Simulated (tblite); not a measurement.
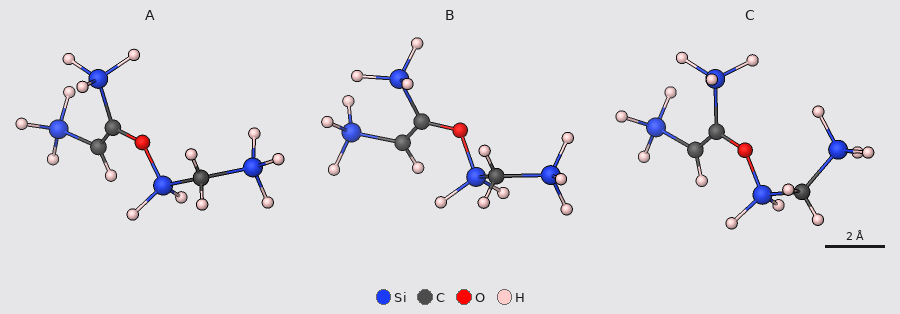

3 geometries from one relaxation of C3H14OSi4, in shuffled order. The picture is a ball-and-stick view, seen at a tilt.

Computed with tblite 0.8.0, GFN2-xTB geometry optimisation, gas phase. 

### Order the frames from highest to lowest energy.

B, A, C. They are steps 0, 190, 287, at +0.712 eV, +0.060 eV relative to the last. The energy falls by 0.712 eV in 287 geometry steps. The atom that moves furthest after the best rigid fit is an H atom (2.15 Å). By element the largest moves are H 2.15 Å, O 1.16 Å, Si 1.01 Å, C 0.57 Å. Some distances before and after: Si–Si 3.277 → 3.664 Å, O–Si 1.722 → 1.625 Å, C–Si 1.820 → 1.871 Å, C–Si 1.855 → 1.898 Å. Bond angles that change, for instance: Si–C–O 117.2° → 106.9°, C–O–Si 123.6° → 133.6°, C–C–Si 122.9° → 130.3°. Among other motions, groups turn about O–Si by about 60°, C–O by about 50°, C–Si by about 50°. Cost: 6 s on 1 thread of Arm Neoverse N1 (shared host).
